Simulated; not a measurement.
A correction line for B3LYP-D4/def2-TZVPP: vertical ionisation energy

The vertical ionisation energy (cation less neutral) in eV of 8 molecular compounds of W: x at B3LYP-D4/def2-TZVPP, y at CCSD(T)/def2-TZVPP. Shapes, held fixed at every level: PBE0-D4/def2-TZVP. Flexible molecules stand in one conformer, not always the lowest. Programs: an electronic-structure code.

| molecule | x (eV) | y (eV) |
| --- | --- | --- |
| CH6O4SW (SMILES C[O][W]([OH])([OH])([OH])=[S]) | 9.34 | 9.44 |
| W(OH)4S | 9.65 | 9.75 |
| W(OH)3Cl3 | 10.43 | ? |
| CH3Cl3O2W (SMILES C[O][W](=[O])([Cl])([Cl])[Cl]) | 10.49 | 10.75 |
| W(OH)Cl5 | 10.58 | 10.92 |
| W(OH)3Cl2F | 10.58 | 10.79 |
| W(OH)4ClF | 10.68 | 10.73 |
| W(OH)3ClF2 | 11.11 | 11.08 |

**Question.** Fit y = c + s·x to the known rows and predict y for W(OH)3Cl3.

**Answer.** 
1. Means of the 7 rows: x = 10.3471, y = 10.494.
2. Σ(Δx)² = 2.3219, Σ(Δx·Δy) = 2.3105, so the slope is 2.3105/2.3219 = 0.99509.
3. Intercept: 10.494 − (0.99509) × 10.3471 = 0.198. The largest residual of the fit is 0.19.
4. W(OH)3Cl3: 0.198 + 0.99509 × 10.43 = 10.58 eV.

CCSD(T)/def2-TZVPP gives 10.63 eV, so the prediction is off by -0.05 eV, within the largest residual. Uncorrected, B3LYP-D4/def2-TZVPP misses W(OH)3Cl3 by -0.20 eV, and the other rows by 0.16 on average. The line removes about 75 % of this miss. Left out in turn, the other rows are missed by 0.15 eV on average, no better than no correction. Cations run unrestricted. For atoms past krypton def2 sets carry core potentials with scalar relativity. Outer-core shells of W are correlated, in sets that cover them unevenly.

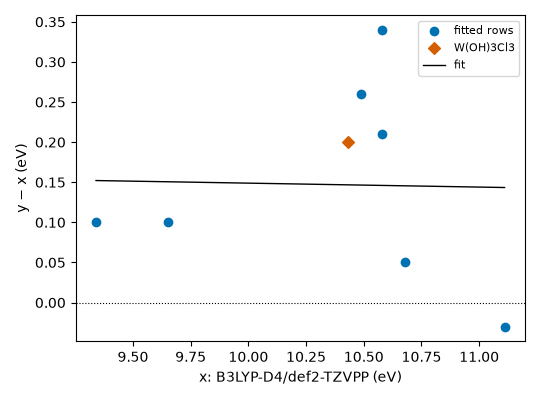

The correction y − x against x, with the fitted line and the withheld molecule.

Wall times with 8 to 13 atoms in the input: B3LYP-D4/def2-TZVPP single point (8 runs), 4.6 to 19 s each on 2 to 3 threads, plus one NVIDIA H100 GPU for 7 of the runs; CCSD(T)/def2-TZVPP single point (8 runs), 10 to 30 s each on one NVIDIA H100 GPU, with 2 to 3 threads. They ran on 2 to 3 threads of AMD EPYC 7R13 (where recorded), plus one NVIDIA H100 GPU for 15 of the runs. The times give a sense of scale, and aren't a controlled comparison. Some hosts and some GPUs were shared, so the times are rough. The program was a development build.
